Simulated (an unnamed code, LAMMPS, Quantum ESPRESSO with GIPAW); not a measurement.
# Melt-quench, DFT and GIPAW on a model phosphate glass, part 2 of 3

LAMMPS, the unnamed code and Quantum ESPRESSO with GIPAW; PBE.

So far: A classical quench; Relaxation by DFT.

## (2) Relaxation by DFT (continued)

Level of this step: DFT, PBE, plane waves, PAW, scalar-relativistic, relaxation; PAW set soft_1 (unnamed code).

Relaxation path (22 of 28):

| step | energy less that of the first step (eV) | largest force component (eV/Å) | pressure (GPa) | volume (Å³) |
| --- | --- | --- | --- | --- |
| 1 | 0.0000 | 2.9948 | 3.72 | 368.25 |
| 2 | -1.1331 | 2.5495 | 2.80 | 367.69 |
| 4 | -2.0947 | 0.7912 | 0.46 | 383.37 |
| 5 | -2.4103 | 0.7696 | -0.92 | 390.38 |
| 6 | -2.6677 | 0.8763 | -0.63 | 390.20 |
| 7 | -2.8636 | 0.9123 | -0.81 | 387.62 |
| 9 | -3.0774 | 0.7286 | -0.05 | 384.00 |
| 10 | -3.1148 | 0.4383 | -0.47 | 384.12 |
| 11 | -3.1821 | 0.2769 | -0.14 | 381.46 |
| 13 | -3.1886 | 0.7062 | 0.14 | 379.13 |
| 14 | -3.2214 | 0.2340 | 0.22 | 379.19 |
| 15 | -3.2457 | 0.2147 | 0.09 | 378.57 |
| 16 | -3.2619 | 0.2955 | -0.56 | 378.70 |
| 18 | -3.2760 | 0.1634 | -0.10 | 379.07 |
| 19 | -3.2829 | 0.0781 | 0.02 | 378.08 |
| 20 | -3.2822 | 0.0498 | -0.03 | 378.67 |
| 22 | -3.2835 | 0.0168 | 0.00 | 378.43 |
| 23* | -3.3538 | 0.0167 | 0.32 | 378.43 |
| 24 | -3.3037 | 0.2718 | -0.41 | 384.06 |
| 25 | -3.3551 | 0.0582 | -0.01 | 381.29 |
| 27 | -3.3558 | 0.0132 | -0.02 | 381.52 |
| 28* | -3.3631 | 0.0132 | -0.01 | 381.52 |

Relaxation steps marked * repeat the geometry before them on a plane-wave basis chosen anew for their cell, so energy and pressure can jump there. Other such steps can lie between the rows shown. Relaxation steps 13, 21, 24 were tried and not accepted.

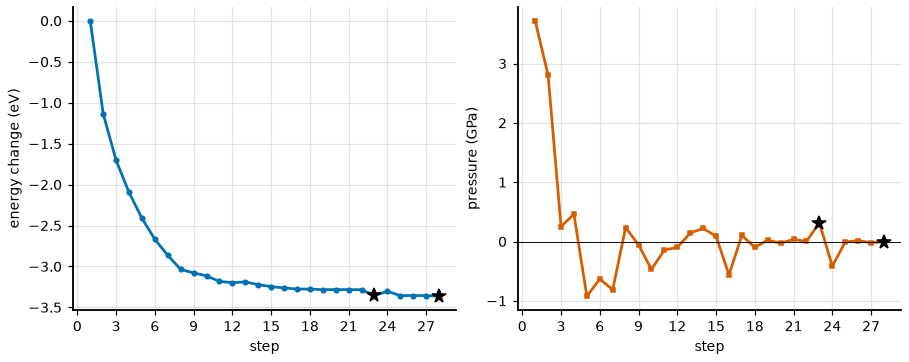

Energy and pressure along the relaxation. Stars mark steps on a basis chosen anew.

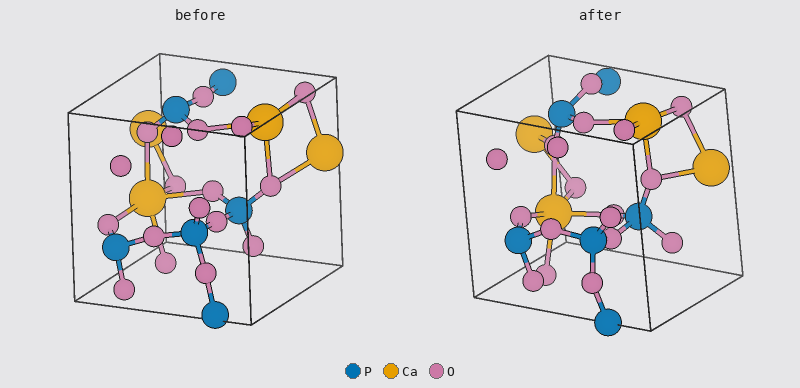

Before and after, at one scale. Bonds to atoms that aren't drawn are left out.

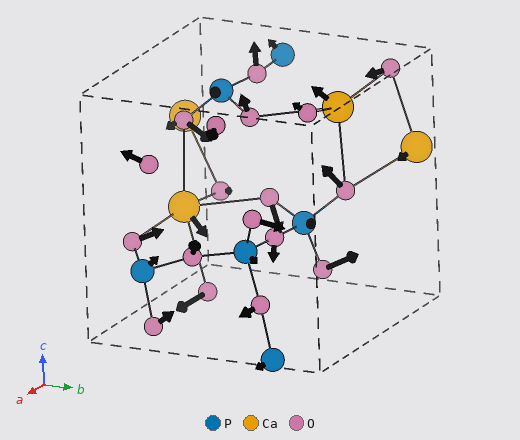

Displacements in the relaxation, exaggerated, measured against the changing cell; the longest in the cell stands for 1.18 Å. Bonds to atoms that aren't drawn are left out. Some periodic images of atoms are drawn too.

| cell as run | before | after | change |
| --- | --- | --- | --- |
| a (Å) | 7.168 | 7.432 | +3.7 % |
| b (Å) | 7.168 | 7.233 | +0.9 % |
| c (Å) | 7.168 | 7.148 | -0.3 % |
| α (°) | 90.00 | 95.24 | +5.8 % |
| β (°) | 90.00 | 86.22 | -4.2 % |
| γ (°) | 90.00 | 88.21 | -2.0 % |
| volume (Å³/atom) | 13.64 | 14.13 | +3.6 % |

The atoms that moved most (Å, as changes of fractional coordinates times the final cell):

| atom | dx | dy | dz | length |
| --- | --- | --- | --- | --- |
| O19 | 0.241 | 1.012 | 0.550 | 1.177 |
| O27 | -0.229 | -0.903 | -0.612 | 1.115 |
| O13 | -0.632 | 0.306 | -0.625 | 0.940 |
| O25 | 0.433 | -0.298 | 0.641 | 0.829 |
| O17 | 0.161 | 0.312 | -0.668 | 0.755 |
| O23 | -0.244 | 0.577 | 0.245 | 0.673 |
| O12 | -0.261 | 0.583 | -0.204 | 0.671 |
| Ca7 | -0.105 | 0.362 | -0.528 | 0.649 |

Final coordinates:

```cif
data_structure
_symmetry_space_group_name_H-M 'P 1'
_symmetry_Int_Tables_number 1
_cell_length_a 7.4318
_cell_length_b 7.2333
_cell_length_c 7.1477
_cell_angle_alpha 95.244
_cell_angle_beta 86.221
_cell_angle_gamma 88.212
_cell_volume 381.52
loop_
_atom_site_label
_atom_site_type_symbol
_atom_site_fract_x
_atom_site_fract_y
_atom_site_fract_z
_atom_site_occupancy
P1 P 0.48388 0.70346 0.40755 1
P2 P 0.90351 0.66470 0.39795 1
P3 P 0.03107 0.34173 0.93066 1
P4 P 0.98180 0.74815 0.99574 1
P5 P 0.43599 0.28939 0.86853 1
P6 P 0.94440 0.25562 0.33561 1
Ca7 Ca 0.46469 0.20421 0.33174 1
Ca8 Ca 0.50284 0.79265 0.93935 1
Ca9 Ca 0.17797 0.97581 0.62702 1
O10 O 0.80475 0.84867 0.99220 1
O11 O 0.15515 0.82571 0.92014 1
O12 O 0.94383 0.79876 0.55684 1
O13 O 0.39277 0.20796 0.67148 1
O14 O 0.70522 0.65629 0.34645 1
O15 O 0.01960 0.69986 0.20967 1
O16 O 0.99227 0.20324 0.77497 1
O17 O 0.40599 0.51705 0.35842 1
O18 O 0.23000 0.36149 0.98109 1
O19 O 0.43691 0.85631 0.28042 1
O20 O 0.92150 0.30566 0.12069 1
O21 O 0.95932 0.54160 0.88923 1
O22 O 0.11925 0.15016 0.35438 1
O23 O 0.76678 0.18306 0.39622 1
O24 O 0.53636 0.46713 0.88362 1
O25 O 0.45791 0.78173 0.61394 1
O26 O 0.96811 0.46314 0.44078 1
O27 O 0.49027 0.13856 0.99422 1
```

## (3) Field gradients

Quadrupolar couplings follow from the ground-state density, with its shape near the nuclei restored by PAW, so they come from a single point.

This step: DFT, PBE, plane waves, PAW, scalar-relativistic, field gradients; PAW set soft_1, on the relaxed atoms.

Contents of input.yaml:

```yaml
crystal:
  lattice:
    - [7.42682122, 0.11998108, 0.24316476]
    - [0.11998108, 7.22469904, -0.33106693]
    - [0.24316476, -0.33106693, 7.1358995]
  atoms:
    - { symbol: P, position: [0.48387788, 0.7034564, 0.40755416] }
    - { symbol: P, position: [0.90351227, 0.66470225, 0.39794725] }
[... 19 atom lines left out ...]
    - { symbol: O, position: [0.11924646, 0.150163, 0.35438092] }
    - { symbol: O, position: [0.76678307, 0.18306018, 0.39621806] }
    - { symbol: O, position: [0.53636337, 0.46713143, 0.88361609] }
    - { symbol: O, position: [0.45791306, 0.7817265, 0.61394312] }
    - { symbol: O, position: [0.96811408, 0.46314379, 0.44078362] }
    - { symbol: O, position: [0.49027317, 0.13856105, -0.00577804] }
  symmetry: { detect: false }
kpoints:
  mp_grid: { grid: [2, 2, 2] }
scf:
  occupations: { method: fixed }
hamiltonian:
  xc: pbe
  pseudopotentials: { kind: paw, frozen_core: stored, paw: { folder: soft_1 } }
output:
  forces: true
  stress: true
  efg: { quadrupole_moments_barn: { Ca: -0.0408, O: -0.02558 } }
  write_density: true
  write_potential: true
  elf: true
  volumetric_format: npy
```

The run is started by

```console
$ dft run input.yaml --threads 4 --pin off --max-ram 14336MiB --backend cpu --events-out ev --progress --plain --runs-dir out
```

Numbers of over 12 decimals in the logs are rounded to 6 here.

Output:

```text
[... set-up, SCF cycles and energies left out ...]
--- PAW observables at the nuclei: V_zz in 10²¹ V/m², potentials from the cell's mean, atoms counted from 1 ---
  atom   1  P  V_zz =    +8.647947   η = 0.3118   by run symmetry: not_imposed
            electrostatic potential = -1487.700066 V   contact ρ = none
  atom   2  P  V_zz =    -5.557609   η = 0.2270   by run symmetry: not_imposed
            electrostatic potential = -1486.263740 V   contact ρ = none
  atom   3  P  V_zz =    -5.629710   η = 0.2552   by run symmetry: not_imposed
            electrostatic potential = -1486.538812 V   contact ρ = none
  atom   4  P  V_zz =    -8.475698   η = 0.5629   by run symmetry: not_imposed
            electrostatic potential = -1486.896499 V   contact ρ = none
  atom   5  P  V_zz =    +9.061718   η = 0.2903   by run symmetry: not_imposed
            electrostatic potential = -1487.916121 V   contact ρ = none
  atom   6  P  V_zz =    -8.520572   η = 0.5474   by run symmetry: not_imposed
            electrostatic potential = -1486.903749 V   contact ρ = none
  atom   7  Ca V_zz =    -1.892794   η = 0.8915   by run symmetry: not_imposed   C_q = +1.8673 MHz
            electrostatic potential = -2211.984365 V   contact ρ = none
  atom   8  Ca V_zz =    -2.534349   η = 0.3434   by run symmetry: not_imposed   C_q = +2.5002 MHz
            electrostatic potential = -2211.906546 V   contact ρ = none
  atom   9  Ca V_zz =    +3.360161   η = 0.4883   by run symmetry: not_imposed   C_q = -3.3149 MHz
            electrostatic potential = -2212.188907 V   contact ρ = none
  atom  10  O  V_zz =    +8.940114   η = 0.0870   by run symmetry: not_imposed   C_q = -5.5297 MHz
            electrostatic potential = -619.649173 V   contact ρ = none
  atom  11  O  V_zz =    +9.637760   η = 0.1509   by run symmetry: not_imposed   C_q = -5.9612 MHz
            electrostatic potential = -619.188293 V   contact ρ = none
  atom  12  O  V_zz =    +8.467805   η = 0.1735   by run symmetry: not_imposed   C_q = -5.2375 MHz
            electrostatic potential = -619.297841 V   contact ρ = none
  atom  13  O  V_zz =    +9.924279   η = 0.2463   by run symmetry: not_imposed   C_q = -6.1384 MHz
            electrostatic potential = -619.721053 V   contact ρ = none
  atom  14  O  V_zz =   +14.824587   η = 0.2201   by run symmetry: not_imposed   C_q = -9.1693 MHz
            electrostatic potential = -617.711515 V   contact ρ = none
  atom  15  O  V_zz =   +14.669266   η = 0.2673   by run symmetry: not_imposed   C_q = -9.0733 MHz
            electrostatic potential = -617.429652 V   contact ρ = none
  atom  16  O  V_zz =    +8.455018   η = 0.1491   by run symmetry: not_imposed   C_q = -5.2296 MHz
            electrostatic potential = -619.478046 V   contact ρ = none
  atom  17  O  V_zz =    +9.108357   η = 0.1631   by run symmetry: not_imposed   C_q = -5.6337 MHz
            electrostatic potential = -620.075306 V   contact ρ = none
  atom  18  O  V_zz =   +13.195927   η = 0.3820   by run symmetry: not_imposed   C_q = -8.1620 MHz
            electrostatic potential = -618.094223 V   contact ρ = none
  atom  19  O  V_zz =    +8.817306   η = 0.2497   by run symmetry: not_imposed   C_q = -5.4537 MHz
            electrostatic potential = -619.579846 V   contact ρ = none
  atom  20  O  V_zz =   +14.849199   η = 0.2222   by run symmetry: not_imposed   C_q = -9.1846 MHz
            electrostatic potential = -617.554180 V   contact ρ = none
  atom  21  O  V_zz =   +14.058911   η = 0.4356   by run symmetry: not_imposed   C_q = -8.6957 MHz
            electrostatic potential = -617.643851 V   contact ρ = none
  atom  22  O  V_zz =    +9.658591   η = 0.1621   by run symmetry: not_imposed   C_q = -5.9740 MHz
            electrostatic potential = -619.229462 V   contact ρ = none
  atom  23  O  V_zz =    +9.107841   η = 0.0681   by run symmetry: not_imposed   C_q = -5.6334 MHz
            electrostatic potential = -619.667106 V   contact ρ = none
  atom  24  O  V_zz =    +9.433370   η = 0.1684   by run symmetry: not_imposed   C_q = -5.8347 MHz
            electrostatic potential = -620.202031 V   contact ρ = none
  atom  25  O  V_zz =    +9.428514   η = 0.5208   by run symmetry: not_imposed   C_q = -5.8317 MHz
            electrostatic potential = -619.593945 V   contact ρ = none
  atom  26  O  V_zz =   +14.214334   η = 0.3991   by run symmetry: not_imposed   C_q = -8.7919 MHz
            electrostatic potential = -617.592603 V   contact ρ = none
  atom  27  O  V_zz =    +9.291955   η = 0.1869   by run symmetry: not_imposed   C_q = -5.7473 MHz
            electrostatic potential = -619.843952 V   contact ρ = none
--- Band table (eV; the first three rows and the last of 8) ---
[...]
```

It took 9.5 s on 4 threads of Arm Neoverse V2, shared host; peak memory 1.2 GiB; 37 s of CPU time.

The largest coupling is 9.2 MHz, on O20 (bridging P-O-P).

## (4) Ground state in pw.x

The magnetic response is built on the occupied wave functions of its own program, converged tightly since errors pass straight into the currents.

A patched development version of Quantum ESPRESSO. The PAW files were made with ld1.x from the pslibrary 1.0.0 recipes, with GIPAW reconstruction switched on.

Contents of scf.in:

```
&control
  calculation = 'scf'
  prefix = 'x'
  outdir = './tmp/'
  pseudo_dir = './'
/
&system
  ibrav = 0
  nat = 27
  ntyp = 3
  ecutwfc = 50
  ecutrho = 330
  nbnd = 84
  nosym = .true.
/
&electrons
  conv_thr = 1.0d-09
  mixing_beta = 0.7
  electron_maxstep = 100
/
ATOMIC_SPECIES
  P 30.974 P.pbe-n-kjpaw_psl.1.0.0-gipaw.UPF
  Ca 40.078 Ca.pbe-spn-kjpaw_psl.1.0.0-gipaw.UPF
  O 15.999 O.pbe-n-kjpaw_psl.1.0.0-gipaw.UPF
CELL_PARAMETERS angstrom
  7.42682122 0.11998108 0.24316476
  0.11998108 7.22469904 -0.33106693
  0.24316476 -0.33106693 7.13589950
ATOMIC_POSITIONS crystal
  P 0.48387788 0.70345640 0.40755416
  P 0.90351227 0.66470225 0.39794725
  P 0.03107266 0.34173313 0.93066456
  P 0.98180245 0.74815480 -0.00426199
  P 0.43599057 0.28938844 0.86852715
  P 0.94439581 0.25562284 0.33561180
  Ca 0.46469392 0.20420863 0.33173743
  Ca 0.50283794 0.79264987 0.93935226
  Ca 0.17796744 0.97581407 0.62702284
  O 0.80475142 0.84866842 0.99219673
  O 0.15514642 0.82570710 0.92014095
  O 0.94382989 0.79876086 0.55683997
  O 0.39276827 0.20796473 0.67148460
  O 0.70521688 0.65629422 0.34645015
  O 1.01959920 0.69985628 0.20967046
  O 0.99226917 0.20323864 0.77497328
  O 0.40599217 0.51705415 0.35841620
  O 0.22999911 0.36149007 0.98108710
  O 0.43690974 0.85630962 0.28041831
  O 0.92149639 0.30565812 0.12069147
  O 0.95932118 0.54160441 0.88923455
  O 0.11924646 0.15016300 0.35438092
  O 0.76678307 0.18306018 0.39621806
  O 0.53636337 0.46713143 0.88361609
  O 0.45791306 0.78172650 0.61394312
  O 0.96811408 0.46314379 0.44078362
  O 0.49027317 0.13856105 -0.00577804
K_POINTS automatic
  2 2 2 1 1 1
```

The run is started by

```console
$ mpirun -np 4 pw.x -nk 2 -in scf.in > scf.out
```

Output:

```text
bravais-lattice index     =            0
     lattice parameter (alat)  =      14.0440  a.u.
     unit-cell volume          =    2574.6548 (a.u.)^3
     number of atoms/cell      =           27
     number of atomic types    =            3
     number of electrons       =       168.00
     number of Kohn-Sham states=           84
     kinetic-energy cutoff     =      50.0000  Ry
     charge density cutoff     =     330.0000  Ry
     scf convergence threshold =      1.0E-09
     mixing beta               =       0.7000
     number of iterations used =            8  plain     mixing
     Exchange-correlation= SLA-PW-PBX-PBC
                           (   1   4   3   4   0   0   0)
[...]
P                 5.00    30.97400     P ( 1.00)
     Ca               10.00    40.07800     Ca( 1.00)
     O                 6.00    15.99900     O ( 1.00)

     No symmetry found
[...]
number of k points=     4
[...]
Dense  grid:   260633 G-vectors     FFT dimensions: (  81,  80,  80)

     Smooth grid:   123035 G-vectors     FFT dimensions: (  64,  64,  64)

     Check: negative core charge=   -0.000004

     Initial potential from superposition of free atoms

     starting charge     167.9845, renormalised to     168.0000
     Starting wfcs are  120 randomized atomic wfcs

     Self-consistent Calculation

     iteration #  1     ecut=    50.00 Ry     beta= 0.70
     Davidson diagonalization with overlap
     ethr =  1.00E-02,  avg # of iterations =  2.0

     total energy              =   -1478.71841848 Ry
     estimated scf accuracy    <       9.76724802 Ry

     iteration #  2     ecut=    50.00 Ry     beta= 0.70
     Davidson diagonalization with overlap
     ethr =  5.81E-03,  avg # of iterations =  8.5

     total energy              =   -1484.07862443 Ry
     estimated scf accuracy    <       9.04130082 Ry

     iteration #  3     ecut=    50.00 Ry     beta= 0.70
     Davidson diagonalization with overlap
     ethr =  5.38E-03,  avg # of iterations =  2.0

     total energy              =   -1483.66724315 Ry
     estimated scf accuracy    <       2.53891504 Ry

     iteration #  4     ecut=    50.00 Ry     beta= 0.70
     Davidson diagonalization with overlap
     ethr =  1.51E-03,  avg # of iterations =  6.8

     total energy              =   -1485.95511359 Ry
     estimated scf accuracy    <       1.25903498 Ry

     iteration #  5     ecut=    50.00 Ry     beta= 0.70
     Davidson diagonalization with overlap
     ethr =  7.49E-04,  avg # of iterations =  2.0

     total energy              =   -1485.54925587 Ry
     estimated scf accuracy    <       0.65838800 Ry

     iteration #  6     ecut=    50.00 Ry     beta= 0.70
     Davidson diagonalization with overlap
     ethr =  3.92E-04,  avg # of iterations =  7.0

     total energy              =   -1485.85084568 Ry
     estimated scf accuracy    <       1.41406397 Ry

[...]
total energy              =   -1485.98377921 Ry
[...]
iteration # 45     ecut=    50.00 Ry     beta= 0.70
     Davidson diagonalization with overlap
     ethr =  9.00E-12,  avg # of iterations =  6.5

     total energy              =   -1485.98377922 Ry
     estimated scf accuracy    <          7.0E-09 Ry

     iteration # 46     ecut=    50.00 Ry     beta= 0.70
     Davidson diagonalization with overlap
     ethr =  4.19E-12,  avg # of iterations =  3.2

     total energy              =   -1485.98377922 Ry
     estimated scf accuracy    <          1.4E-09 Ry

     iteration # 47     ecut=    50.00 Ry     beta= 0.70
     Davidson diagonalization with overlap
     ethr =  8.16E-13,  avg # of iterations =  5.0

     End of self-consistent calculation
     [one-electron energies left out]

!    total energy              =   -1485.98377922 Ry
     total all-electron energy =    -10899.021452 Ry
     estimated scf accuracy    <          8.3E-11 Ry

     The total energy is the sum of the following terms:
     one-electron contribution =    -431.84983782 Ry
     hartree contribution      =     301.19881801 Ry
     xc contribution           =    -199.73739985 Ry
     ewald contribution        =    -551.32415048 Ry
     one-center paw contrib.   =    -604.27120908 Ry

     convergence has been achieved in  47 iterations
[...]
JOB DONE.
```

[end of part 2 of 3]

[Banner, clock, file and message-heading lines were taken out of the pw.x and gipaw.x logs.]

[Logs are printed without paths, hosts, clocks, repeated set-up lines and the standing remarks that a program may print on its own settings, such as how far it seeks lower states.]

[Hosts, paths, dates, database ids (printed as entryN), source tags and the programs' standing remarks are cut or masked in the printed files.]

[Where a shifted k mesh is named, it is that of the shielding runs; field gradients and relaxations by the unnamed code can have run on the unshifted mesh.]

[This study's Quantum ESPRESSO runs used a patched development version (8.0dev).]
